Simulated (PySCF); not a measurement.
## Electronic structure of C$_{4}$H$_{10}$Te (TeEt2) in real space

Input file:

```
{"job": {"kind": "uv", "xc": "CAM-B3LYP", "basis": "def2-SVPD", "ip": true, "nstates": 10}, "charge": 0, "multiplicity": 1}
Te    -0.003240    -0.094117    -1.146580
C      1.581733    -0.054477     0.335211
C      2.944794     0.135879    -0.299704
H      1.525710    -0.999098     0.894918
H      1.339500     0.768832     1.023137
H      3.733203     0.134633     0.470644
H      3.180335    -0.671024    -1.011134
H      3.009016     1.091440    -0.842515
C     -1.579317    -0.045990     0.342891
C     -2.955040    -0.068971    -0.292701
H     -1.423294     0.866923     0.935440
H     -1.421913    -0.915967     0.996560
H     -3.739234    -0.037274     0.481213
H     -3.111449     0.795544    -0.956503
H     -3.113572    -0.982445    -0.886868
```

Run with:

```sh
OMP_NUM_THREADS=1 python probes_run.py task.json out
```

Geometry: PBE0-D3(BJ)/def2-SVP; core potentials replace the inner electrons of Te.

These are results of PySCF 2.14.0, CAM-B3LYP/def2-SVPD, SCF density, gas phase, scalar-relativistic core potentials on the heavy atoms, not measurements.

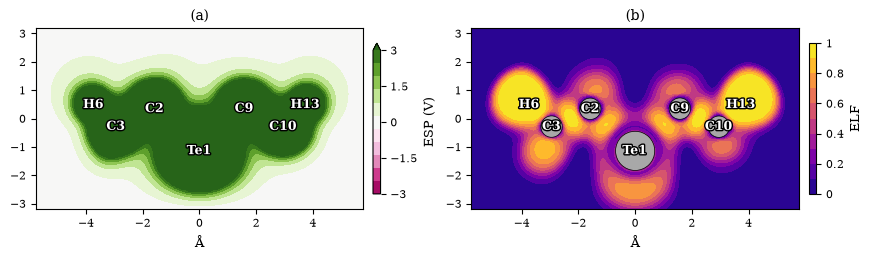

Figure 1. (a) electrostatic potential; (b) ELF on the plane of atoms Te1, C9 and C10. Grey discs cover the atomic cores in the ELF map.

Question: Describe what can be read from this map.

Answer: The plane passes through Te, C and H nuclei.
C–C (1.52 Å): the ELF peaks at about 0.95 between the atoms, as expected for localised, covalent bonding.
C–Te (2.17 Å): the ELF peaks at about 0.90 between the atoms (a covalent bond).
C–H (1.10 Å): the ELF climbs to about 1 towards the hydrogen, as it does in any bond to H: a covalent bond by its length.
The ELF also peaks beside Te1, away from the bonds: lone-pair regions.
The potential has no marked negative region in this plane.

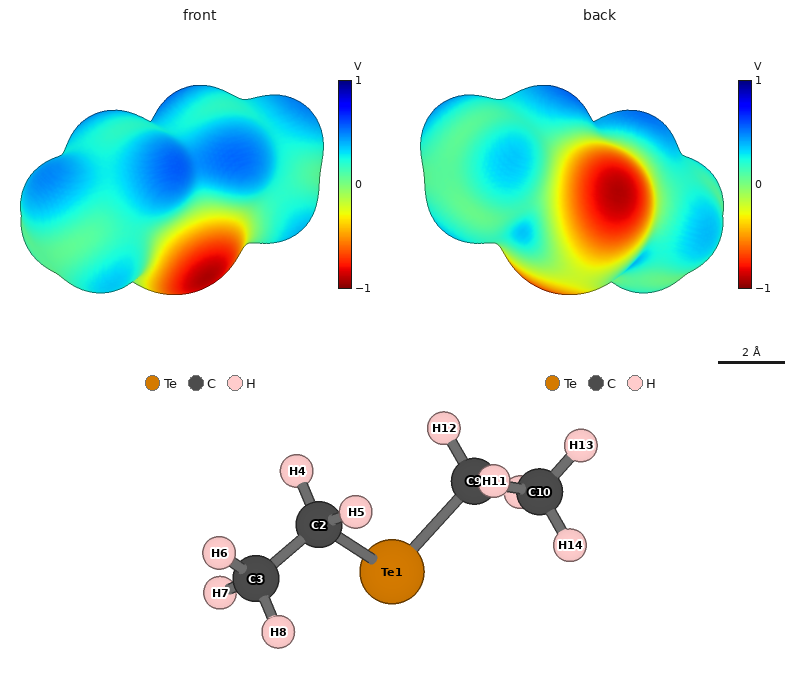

Figure 2. The electrostatic potential painted on the density surface at 0.001 e/bohr³, seen from the front and from behind; red is negative and blue positive. The bare structure is drawn below in the same view.

Question: Which sites attract a positive test charge, and which a negative one?

Answer: A positive charge is drawn to the negative regions and a negative charge to the positive ones. The most negative region (about −0.9 V) lies over Te1, the most positive (about +0.6 V) over H4, H5, H11 and H12.

Question: How polar is the molecule by this calculation?

Answer: Its dipole moment is 1.50 D.

Timing: the TDDFT CAM-B3LYP/def2-SVPD run behind this (15 atoms in its input) took 2 min (wall time) on one thread of Arm Neoverse N1, with a peak memory of 1.1 GiB. The host was shared, so the time is rough.
